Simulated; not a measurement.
Molecular dynamics, with input and output: SiH₃ClO₂ (part 1 of 3)

- system: SiH₃ClO₂
- method: RKS B3LYP-D4/def2-SVP

It belongs to a series of runs on one base structure; here: dynamics from the highest image of the converged band. Figures and captions count atoms from 1; the log counts them from 0 in places.

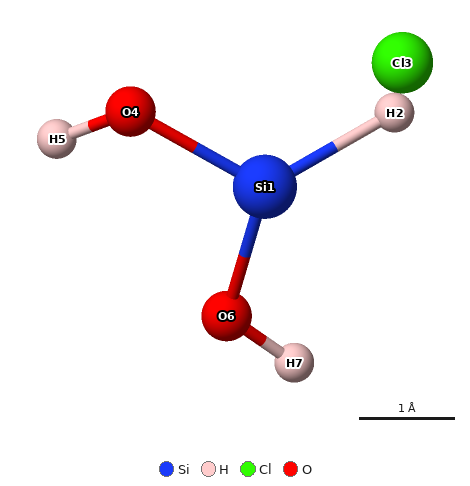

**Figure 1.** The starting structure (ball-and-stick view, seen at a tilt; atoms are numbered from 1 in the order of the input). Bond lengths as drawn: H–O 0.97 Å, H–Si 1.59 Å and O–Si 1.64 to 1.65 Å.

### Input file
```yaml
crystal:
  periodic: [false, false, false]
  atoms:
    - { symbol: Si, position_ang: [-0.538674, 0.107501, 0.546166] }
    - { symbol: H, position_ang: [0.811164, 0.106592, 1.388133] }
    - { symbol: Cl, position_ang: [2.116467, -0.230968, 0.388514] }
    - { symbol: O, position_ang: [-0.990879, 1.399225, -0.360884] }
    - { symbol: H, position_ang: [-1.282438, 1.230496, -1.269554] }
    - { symbol: O, position_ang: [-1.058906, -1.223761, -0.28508] }
    - { symbol: H, position_ang: [-0.707234, -2.085486, -0.024596] }
basis:
  gaussian: { orbitals: def2-SVP }
hamiltonian:
  xc: b3lyp
  dispersion: d4
md:
  timestep: 0.5
  n_steps: 200
  ensemble: nve
  temperature: 100.0
  initial_velocities: maxwell_boltzmann
  seed: 8215
```

Run as:
```bash
dft run input.yaml --threads 1 --pin off --max-ram 2048MiB --backend cpu --events-out ev --progress --plain --runs-dir out
```

### Log
```
Engine: dft, aarch64-unknown-linux-gnu
Functional definition: B3LYP
  parameter a0 = 0.2
  parameter ax = 0.72
  parameter ac = 0.81
  exchange = (1 - a0 - ax)*slater_x + ax*b88_x + a0*exact_x
  correlation = (1 - ac)*vwn_rpa_c + ac*lyp_c
789 factors; integrals over basis functions are off by at most 3.1e-4 eV
mean field evaluation 1: about -24527.2926 eV, gradient 6.8e1 eV
mean field evaluation 2: about -24509.6462 eV, gradient 1.2e2 eV
mean field evaluation 4: about -24535.2679 eV, gradient 5.9e0 eV
mean field evaluation 8: about -24535.3822 eV, gradient 8.5e-2 eV
mean field -24535.38224843 eV, -901.6586669504 hartree, gradient 4.4e-5 eV, S^2 0.000000; 0 other end points of the search recorded, 0 dependent functions left out
the calculation of the forces begins
reference -24535.38245985 eV, -901.6586747201 hartree; 25, 25 occupied and 54, 54 virtual orbitals, 789 factors
md step     0: t =     0.00 fs  T =   100.0 K  F+E_penalty+E_count = -24535.61888737 eV  E_kin = 0.064630 eV  conserved = -24535.55425737 eV  (25 SCF iters)
these checks for a lower state are left out or cut short: starts, cluster_reference, orbital_swaps, neighbouring_geometries, increment
789 factors; integrals over basis functions are off by at most 3.1e-4 eV
mean field evaluation 16: about -24535.3808 eV, gradient 6.2e-1 eV
mean field -24535.38038875 eV, -901.6585986085 hartree, gradient 4.0e-5 eV, S^2 0.000000; 0 other end points of the search recorded, 0 dependent functions left out
the calculation of the forces begins
reference -24535.38060054 eV, -901.6586063916 hartree; 25, 25 occupied and 54, 54 virtual orbitals, 789 factors
md step     1: t =     0.50 fs  T =    97.2 K  F+E_penalty+E_count = -24535.61698600 eV  E_kin = 0.062800 eV  conserved = -24535.55418566 eV  (25 SCF iters)
[... from here on the SCF iterations and repeated set-up lines of each step are left out, up to the last step ...]
md step     2: t =     1.00 fs  T =    90.1 K  F+E_penalty+E_count = -24535.61224786 eV  E_kin = 0.058203 eV  conserved = -24535.55404527 eV  (25 SCF iters)
md step     3: t =     1.50 fs  T =    81.9 K  F+E_penalty+E_count = -24535.60681225 eV  E_kin = 0.052909 eV  conserved = -24535.55390284 eV  (24 SCF iters)
md step     4: t =     2.00 fs  T =    75.9 K  F+E_penalty+E_count = -24535.60288987 eV  E_kin = 0.049076 eV  conserved = -24535.55381415 eV  (23 SCF iters)
md step     5: t =     2.50 fs  T =    74.4 K  F+E_penalty+E_count = -24535.60186997 eV  E_kin = 0.048060 eV  conserved = -24535.55380990 eV  (23 SCF iters)
md step     6: t =     3.00 fs  T =    77.3 K  F+E_penalty+E_count = -24535.60382029 eV  E_kin = 0.049929 eV  conserved = -24535.55389129 eV  (24 SCF iters)
md step     7: t =     3.50 fs  T =    82.7 K  F+E_penalty+E_count = -24535.60746796 eV  E_kin = 0.053438 eV  conserved = -24535.55402967 eV  (23 SCF iters)
md step     8: t =     4.00 fs  T =    87.4 K  F+E_penalty+E_count = -24535.61066785 eV  E_kin = 0.056498 eV  conserved = -24535.55417015 eV  (25 SCF iters)
md step     9: t =     4.50 fs  T =    88.3 K  F+E_penalty+E_count = -24535.61128223 eV  E_kin = 0.057037 eV  conserved = -24535.55424519 eV  (25 SCF iters)
md step    10: t =     5.00 fs  T =    83.6 K  F+E_penalty+E_count = -24535.60823116 eV  E_kin = 0.054027 eV  conserved = -24535.55420396 eV  (25 SCF iters)
md step    11: t =     5.50 fs  T =    74.6 K  F+E_penalty+E_count = -24535.60224368 eV  E_kin = 0.048193 eV  conserved = -24535.55405045 eV  (25 SCF iters)
md step    12: t =     6.00 fs  T =    64.8 K  F+E_penalty+E_count = -24535.59574487 eV  E_kin = 0.041884 eV  conserved = -24535.55386135 eV  (24 SCF iters)
md step    13: t =     6.50 fs  T =    58.6 K  F+E_penalty+E_count = -24535.59165506 eV  E_kin = 0.037904 eV  conserved = -24535.55375073 eV  (23 SCF iters)
md step    14: t =     7.00 fs  T =    58.6 K  F+E_penalty+E_count = -24535.59166622 eV  E_kin = 0.037876 eV  conserved = -24535.55379045 eV  (23 SCF iters)
md step    15: t =     7.50 fs  T =    63.8 K  F+E_penalty+E_count = -24535.59517191 eV  E_kin = 0.041219 eV  conserved = -24535.55395284 eV  (24 SCF iters)
md step    16: t =     8.00 fs  T =    70.5 K  F+E_penalty+E_count = -24535.59967824 eV  E_kin = 0.045545 eV  conserved = -24535.55413334 eV  (26 SCF iters)
md step    17: t =     8.50 fs  T =    74.5 K  F+E_penalty+E_count = -24535.60237086 eV  E_kin = 0.048141 eV  conserved = -24535.55422954 eV  (27 SCF iters)
md step    18: t =     9.00 fs  T =    73.5 K  F+E_penalty+E_count = -24535.60168526 eV  E_kin = 0.047483 eV  conserved = -24535.55420253 eV  (27 SCF iters)
md step    19: t =     9.50 fs  T =    67.9 K  F+E_penalty+E_count = -24535.59794894 eV  E_kin = 0.043867 eV  conserved = -24535.55408147 eV  (27 SCF iters)
md step    20: t =    10.00 fs  T =    60.4 K  F+E_penalty+E_count = -24535.59297852 eV  E_kin = 0.039048 eV  conserved = -24535.55393048 eV  (28 SCF iters)
md step    21: t =    10.50 fs  T =    54.6 K  F+E_penalty+E_count = -24535.58910085 eV  E_kin = 0.035288 eV  conserved = -24535.55381320 eV  (25 SCF iters)
md step    22: t =    11.00 fs  T =    53.2 K  F+E_penalty+E_count = -24535.58814624 eV  E_kin = 0.034374 eV  conserved = -24535.55377196 eV  (24 SCF iters)
md step    23: t =    11.50 fs  T =    57.2 K  F+E_penalty+E_count = -24535.59076235 eV  E_kin = 0.036942 eV  conserved = -24535.55382021 eV  (24 SCF iters)
md step    24: t =    12.00 fs  T =    65.4 K  F+E_penalty+E_count = -24535.59619360 eV  E_kin = 0.042253 eV  conserved = -24535.55394104 eV  (24 SCF iters)
md step    25: t =    12.50 fs  T =    75.0 K  F+E_penalty+E_count = -24535.60255823 eV  E_kin = 0.048469 eV  conserved = -24535.55408899 eV  (26 SCF iters)
md step    26: t =    13.00 fs  T =    82.6 K  F+E_penalty+E_count = -24535.60758292 eV  E_kin = 0.053384 eV  conserved = -24535.55419882 eV  (26 SCF iters)
md step    27: t =    13.50 fs  T =    85.8 K  F+E_penalty+E_count = -24535.60963063 eV  E_kin = 0.055422 eV  conserved = -24535.55420830 eV  (26 SCF iters)
md step    28: t =    14.00 fs  T =    84.4 K  F+E_penalty+E_count = -24535.60864397 eV  E_kin = 0.054549 eV  conserved = -24535.55409518 eV  (26 SCF iters)
md step    29: t =    14.50 fs  T =    81.3 K  F+E_penalty+E_count = -24535.60644237 eV  E_kin = 0.052535 eV  conserved = -24535.55390705 eV  (26 SCF iters)
md step    30: t =    15.00 fs  T =    80.8 K  F+E_penalty+E_count = -24535.60595044 eV  E_kin = 0.052200 eV  conserved = -24535.55375031 eV  (24 SCF iters)
md step    31: t =    15.50 fs  T =    86.4 K  F+E_penalty+E_count = -24535.60957365 eV  E_kin = 0.055850 eV  conserved = -24535.55372353 eV  (24 SCF iters)
md step    32: t =    16.00 fs  T =    98.8 K  F+E_penalty+E_count = -24535.61772518 eV  E_kin = 0.063884 eV  conserved = -24535.55384149 eV  (24 SCF iters)
md step    33: t =    16.50 fs  T =   115.4 K  F+E_penalty+E_count = -24535.62860382 eV  E_kin = 0.074580 eV  conserved = -24535.55402376 eV  (25 SCF iters)
md step    34: t =    17.00 fs  T =   131.9 K  F+E_penalty+E_count = -24535.63939709 eV  E_kin = 0.085240 eV  conserved = -24535.55415754 eV  (26 SCF iters)
md step    35: t =    17.50 fs  T =   145.2 K  F+E_penalty+E_count = -24535.64799182 eV  E_kin = 0.093818 eV  conserved = -24535.55417362 eV  (26 SCF iters)
md step    36: t =    18.00 fs  T =   154.7 K  F+E_penalty+E_count = -24535.65406047 eV  E_kin = 0.099985 eV  conserved = -24535.55407557 eV  (26 SCF iters)
md step    37: t =    18.50 fs  T =   162.7 K  F+E_penalty+E_count = -24535.65905942 eV  E_kin = 0.105142 eV  conserved = -24535.55391702 eV  (26 SCF iters)
md step    38: t =    19.00 fs  T =   172.8 K  F+E_penalty+E_count = -24535.66542870 eV  E_kin = 0.111664 eV  conserved = -24535.55376447 eV  (26 SCF iters)
md step    39: t =    19.50 fs  T =   188.6 K  F+E_penalty+E_count = -24535.67555343 eV  E_kin = 0.121883 eV  conserved = -24535.55367004 eV  (26 SCF iters)
md step    40: t =    20.00 fs  T =   212.4 K  F+E_penalty+E_count = -24535.69092592 eV  E_kin = 0.137267 eV  conserved = -24535.55365868 eV  (26 SCF iters)
md step    41: t =    20.50 fs  T =   244.5 K  F+E_penalty+E_count = -24535.71172961 eV  E_kin = 0.158002 eV  conserved = -24535.55372809 eV  (26 SCF iters, 3 dispersion substeps)
md step    42: t =    21.00 fs  T =   283.2 K  F+E_penalty+E_count = -24535.73690157 eV  E_kin = 0.183058 eV  conserved = -24535.55384378 eV  (26 SCF iters, 3 dispersion substeps)
md step    43: t =    21.50 fs  T =   326.1 K  F+E_penalty+E_count = -24535.76468070 eV  E_kin = 0.210733 eV  conserved = -24535.55394794 eV  (27 SCF iters, 3 dispersion substeps)
md step    44: t =    22.00 fs  T =   370.7 K  F+E_penalty+E_count = -24535.79353081 eV  E_kin = 0.239556 eV  conserved = -24535.55397435 eV  (26 SCF iters, 3 dispersion substeps)
md step    45: t =    22.50 fs  T =   416.7 K  F+E_penalty+E_count = -24535.82316641 eV  E_kin = 0.269286 eV  conserved = -24535.55388013 eV  (26 SCF iters, 3 dispersion substeps)
md step    46: t =    23.00 fs  T =   466.5 K  F+E_penalty+E_count = -24535.85518099 eV  E_kin = 0.301498 eV  conserved = -24535.55368262 eV  (25 SCF iters, 3 dispersion substeps)
md step    47: t =    23.50 fs  T =   524.9 K  F+E_penalty+E_count = -24535.89273730 eV  E_kin = 0.339267 eV  conserved = -24535.55347044 eV  (25 SCF iters, 3 dispersion substeps)
md step    48: t =    24.00 fs  T =   597.0 K  F+E_penalty+E_count = -24535.93920023 eV  E_kin = 0.385841 eV  conserved = -24535.55335907 eV  (25 SCF iters, 3 dispersion substeps)
md step    49: t =    24.50 fs  T =   685.4 K  F+E_penalty+E_count = -24535.99640254 eV  E_kin = 0.442991 eV  conserved = -24535.55341115 eV  (25 SCF iters, 3 dispersion substeps)
md step    50: t =    25.00 fs  T =   789.3 K  F+E_penalty+E_count = -24536.06372305 eV  E_kin = 0.510134 eV  conserved = -24535.55358917 eV  (25 SCF iters, 3 dispersion substeps)
md step    51: t =    25.50 fs  T =   904.9 K  F+E_penalty+E_count = -24536.13865352 eV  E_kin = 0.584864 eV  conserved = -24535.55378981 eV  (25 SCF iters, 3 dispersion substeps)
md step    52: t =    26.00 fs  T =  1028.1 K  F+E_penalty+E_count = -24536.21836204 eV  E_kin = 0.664439 eV  conserved = -24535.55392328 eV  (25 SCF iters, 3 dispersion substeps)
md step    53: t =    26.50 fs  T =  1156.0 K  F+E_penalty+E_count = -24536.30108920 eV  E_kin = 0.747124 eV  conserved = -24535.55396569 eV  (25 SCF iters, 3 dispersion substeps)
md step    54: t =    27.00 fs  T =  1288.3 K  F+E_penalty+E_count = -24536.38656994 eV  E_kin = 0.832615 eV  conserved = -24535.55395521 eV  (25 SCF iters, 3 dispersion substeps)
md step    55: t =    27.50 fs  T =  1425.9 K  F+E_penalty+E_count = -24536.47548881 eV  E_kin = 0.921533 eV  conserved = -24535.55395592 eV  (25 SCF iters, 3 dispersion substeps)
md step    56: t =    28.00 fs  T =  1569.6 K  F+E_penalty+E_count = -24536.56849009 eV  E_kin = 1.014463 eV  conserved = -24535.55402679 eV  (25 SCF iters, 3 dispersion substeps)
md step    57: t =    28.50 fs  T =  1719.1 K  F+E_penalty+E_count = -24536.66525905 eV  E_kin = 1.111067 eV  conserved = -24535.55419201 eV  (24 SCF iters, 3 dispersion substeps)
md step    58: t =    29.00 fs  T =  1871.5 K  F+E_penalty+E_count = -24536.76403113 eV  E_kin = 1.209578 eV  conserved = -24535.55445299 eV  (25 SCF iters, 3 dispersion substeps)
md step    59: t =    29.50 fs  T =  2022.0 K  F+E_penalty+E_count = -24536.86157495 eV  E_kin = 1.306802 eV  conserved = -24535.55477250 eV  (24 SCF iters, 3 dispersion substeps)
md step    60: t =    30.00 fs  T =  2164.1 K  F+E_penalty+E_count = -24536.95372064 eV  E_kin = 1.398626 eV  conserved = -24535.55509441 eV  (25 SCF iters, 3 dispersion substeps)
md step    61: t =    30.50 fs  T =  2291.4 K  F+E_penalty+E_count = -24537.03630118 eV  E_kin = 1.480962 eV  conserved = -24535.55533919 eV  (25 SCF iters, 3 dispersion substeps)
md step    62: t =    31.00 fs  T =  2399.7 K  F+E_penalty+E_count = -24537.10634560 eV  E_kin = 1.550904 eV  conserved = -24535.55544198 eV  (25 SCF iters, 3 dispersion substeps)
md step    63: t =    31.50 fs  T =  2487.5 K  F+E_penalty+E_count = -24537.16304040 eV  E_kin = 1.607653 eV  conserved = -24535.55538789 eV  (25 SCF iters, 3 dispersion substeps)
md step    64: t =    32.00 fs  T =  2557.1 K  F+E_penalty+E_count = -24537.20789289 eV  E_kin = 1.652655 eV  conserved = -24535.55523836 eV  (25 SCF iters, 3 dispersion substeps)
md step    65: t =    32.50 fs  T =  2612.8 K  F+E_penalty+E_count = -24537.24374232 eV  E_kin = 1.688633 eV  conserved = -24535.55510937 eV  (25 SCF iters, 3 dispersion substeps)
md step    66: t =    33.00 fs  T =  2658.0 K  F+E_penalty+E_count = -24537.27298817 eV  E_kin = 1.717891 eV  conserved = -24535.55509715 eV  (25 SCF iters, 3 dispersion substeps)
md step    67: t =    33.50 fs  T =  2693.7 K  F+E_penalty+E_count = -24537.29615657 eV  E_kin = 1.740952 eV  conserved = -24535.55520450 eV  (25 SCF iters, 3 dispersion substeps)
md step    68: t =    34.00 fs  T =  2717.8 K  F+E_penalty+E_count = -24537.31186119 eV  E_kin = 1.756518 eV  conserved = -24535.55534318 eV  (25 SCF iters, 3 dispersion substeps)
md step    69: t =    34.50 fs  T =  2727.4 K  F+E_penalty+E_count = -24537.31812481 eV  E_kin = 1.762718 eV  conserved = -24535.55540709 eV  (25 SCF iters, 3 dispersion substeps)
md step    70: t =    35.00 fs  T =  2721.1 K  F+E_penalty+E_count = -24537.31400054 eV  E_kin = 1.758657 eV  conserved = -24535.55534394 eV  (31 SCF iters, 3 dispersion substeps)
md step    71: t =    35.50 fs  T =  2700.4 K  F+E_penalty+E_count = -24537.30041349 eV  E_kin = 1.745239 eV  conserved = -24535.55517494 eV  (31 SCF iters, 3 dispersion substeps)
md step    72: t =    36.00 fs  T =  2668.9 K  F+E_penalty+E_count = -24537.27990389 eV  E_kin = 1.724941 eV  conserved = -24535.55496310 eV  (31 SCF iters, 3 dispersion substeps)
md step    73: t =    36.50 fs  T =  2631.7 K  F+E_penalty+E_count = -24537.25567176 eV  E_kin = 1.700894 eV  conserved = -24535.55477789 eV  (31 SCF iters, 3 dispersion substeps)
md step    74: t =    37.00 fs  T =  2592.9 K  F+E_penalty+E_count = -24537.23048982 eV  E_kin = 1.675820 eV  conserved = -24535.55467019 eV  (31 SCF iters, 3 dispersion substeps)
md step    75: t =    37.50 fs  T =  2554.9 K  F+E_penalty+E_count = -24537.20589546 eV  E_kin = 1.651234 eV  conserved = -24535.55466110 eV  (31 SCF iters, 3 dispersion substeps)
md step    76: t =    38.00 fs  T =  2517.6 K  F+E_penalty+E_count = -24537.18185002 eV  E_kin = 1.627110 eV  conserved = -24535.55474010 eV  (31 SCF iters, 3 dispersion substeps)
md step    77: t =    38.50 fs  T =  2478.8 K  F+E_penalty+E_count = -24537.15691073 eV  E_kin = 1.602043 eV  conserved = -24535.55486740 eV  (31 SCF iters, 3 dispersion substeps)
md step    78: t =    39.00 fs  T =  2435.3 K  F+E_penalty+E_count = -24537.12888651 eV  E_kin = 1.573908 eV  conserved = -24535.55497870 eV  (31 SCF iters, 3 dispersion substeps)
md step    79: t =    39.50 fs  T =  2384.1 K  F+E_penalty+E_count = -24537.09585585 eV  E_kin = 1.540849 eV  conserved = -24535.55500689 eV  (31 SCF iters, 3 dispersion substeps)
md step    80: t =    40.00 fs  T =  2324.5 K  F+E_penalty+E_count = -24537.05720812 eV  E_kin = 1.502292 eV  conserved = -24535.55491563 eV  (31 SCF iters, 3 dispersion substeps)
md step    81: t =    40.50 fs  T =  2258.2 K  F+E_penalty+E_count = -24537.01417624 eV  E_kin = 1.459442 eV  conserved = -24535.55473374 eV  (31 SCF iters, 3 dispersion substeps)
md step    82: t =    41.00 fs  T =  2189.1 K  F+E_penalty+E_count = -24536.96936731 eV  E_kin = 1.414813 eV  conserved = -24535.55455434 eV  (29 SCF iters, 3 dispersion substeps)
md step    83: t =    41.50 fs  T =  2121.1 K  F+E_penalty+E_count = -24536.92534326 eV  E_kin = 1.370865 eV  conserved = -24535.55447876 eV  (31 SCF iters, 3 dispersion substeps)
md step    84: t =    42.00 fs  T =  2055.7 K  F+E_penalty+E_count = -24536.88312073 eV  E_kin = 1.328585 eV  conserved = -24535.55453540 eV  (31 SCF iters, 3 dispersion substeps)
md step    85: t =    42.50 fs  T =  1991.5 K  F+E_penalty+E_count = -24536.84176549 eV  E_kin = 1.287114 eV  conserved = -24535.55465140 eV  (31 SCF iters, 3 dispersion substeps)
md step    86: t =    43.00 fs  T =  1926.0 K  F+E_penalty+E_count = -24536.79949595 eV  E_kin = 1.244793 eV  conserved = -24535.55470333 eV  (31 SCF iters, 3 dispersion substeps)
md step    87: t =    43.50 fs  T =  1858.2 K  F+E_penalty+E_count = -24536.75553870 eV  E_kin = 1.200937 eV  conserved = -24535.55460157 eV  (31 SCF iters, 3 dispersion substeps)
md step    88: t =    44.00 fs  T =  1790.5 K  F+E_penalty+E_count = -24536.71150738 eV  E_kin = 1.157170 eV  conserved = -24535.55433710 eV  (31 SCF iters, 3 dispersion substeps)
md step    89: t =    44.50 fs  T =  1729.3 K  F+E_penalty+E_count = -24536.67159395 eV  E_kin = 1.117628 eV  conserved = -24535.55396634 eV  (31 SCF iters, 3 dispersion substeps)
md step    90: t =    45.00 fs  T =  1683.6 K  F+E_penalty+E_count = -24536.64168957 eV  E_kin = 1.088108 eV  conserved = -24535.55358162 eV  (31 SCF iters, 3 dispersion substeps)
md step    91: t =    45.50 fs  T =  1662.8 K  F+E_penalty+E_count = -24536.62792877 eV  E_kin = 1.074652 eV  conserved = -24535.55327720 eV  (31 SCF iters, 3 dispersion substeps)
md step    92: t =    46.00 fs  T =  1674.2 K  F+E_penalty+E_count = -24536.63517297 eV  E_kin = 1.082044 eV  conserved = -24535.55312880 eV  (30 SCF iters, 3 dispersion substeps)
md step    93: t =    46.50 fs  T =  1721.5 K  F+E_penalty+E_count = -24536.66579475 eV  E_kin = 1.112617 eV  conserved = -24535.55317808 eV  (31 SCF iters, 3 dispersion substeps)
md step    94: t =    47.00 fs  T =  1803.5 K  F+E_penalty+E_count = -24536.71903060 eV  E_kin = 1.165612 eV  conserved = -24535.55341909 eV  (30 SCF iters, 3 dispersion substeps)
md step    95: t =    47.50 fs  T =  1914.5 K  F+E_penalty+E_count = -24536.79110464 eV  E_kin = 1.237311 eV  conserved = -24535.55379354 eV  (30 SCF iters, 3 dispersion substeps)
md step    96: t =    48.00 fs  T =  2045.5 K  F+E_penalty+E_count = -24536.87618054 eV  E_kin = 1.321978 eV  conserved = -24535.55420295 eV  (30 SCF iters, 3 dispersion substeps)
md step    97: t =    48.50 fs  T =  2186.9 K  F+E_penalty+E_count = -24536.96792219 eV  E_kin = 1.413378 eV  conserved = -24535.55454377 eV  (30 SCF iters, 3 dispersion substeps)
md step    98: t =    49.00 fs  T =  2330.7 K  F+E_penalty+E_count = -24537.06108988 eV  E_kin = 1.506331 eV  conserved = -24535.55475851 eV  (31 SCF iters, 3 dispersion substeps)
md step    99: t =    49.50 fs  T =  2471.8 K  F+E_penalty+E_count = -24537.15239761 eV  E_kin = 1.597524 eV  conserved = -24535.55487336 eV  (31 SCF iters, 3 dispersion substeps)
md step   100: t =    50.00 fs  T =  2607.4 K  F+E_penalty+E_count = -24537.24012456 eV  E_kin = 1.685148 eV  conserved = -24535.55497609 eV  (31 SCF iters, 3 dispersion substeps)
md step   101: t =    50.50 fs  T =  2735.1 K  F+E_penalty+E_count = -24537.32281226 eV  E_kin = 1.767669 eV  conserved = -24535.55514370 eV  (26 SCF iters, 3 dispersion substeps)
md step   102: t =    51.00 fs  T =  2851.3 K  F+E_penalty+E_count = -24537.39814315 eV  E_kin = 1.842773 eV  conserved = -24535.55536970 eV  (30 SCF iters, 3 dispersion substeps)
md step   103: t =    51.50 fs  T =  2951.3 K  F+E_penalty+E_count = -24537.46300730 eV  E_kin = 1.907435 eV  conserved = -24535.55557266 eV  (30 SCF iters, 3 dispersion substeps)
md step   104: t =    52.00 fs  T =  3031.1 K  F+E_penalty+E_count = -24537.51468880 eV  E_kin = 1.959024 eV  conserved = -24535.55566433 eV  (24 SCF iters, 3 dispersion substeps)
md step   105: t =    52.50 fs  T =  3089.2 K  F+E_penalty+E_count = -24537.55218370 eV  E_kin = 1.996573 eV  conserved = -24535.55561026 eV  (25 SCF iters, 3 dispersion substeps)
```

Timing: the B3LYP-D4/def2-SVP dynamics run behind this (7 atoms in its input) took 9 min of wall time on one thread of Arm Neoverse V1, with a peak memory of 0.15 GiB. The host was shared, so the time is rough. The program was a development build.
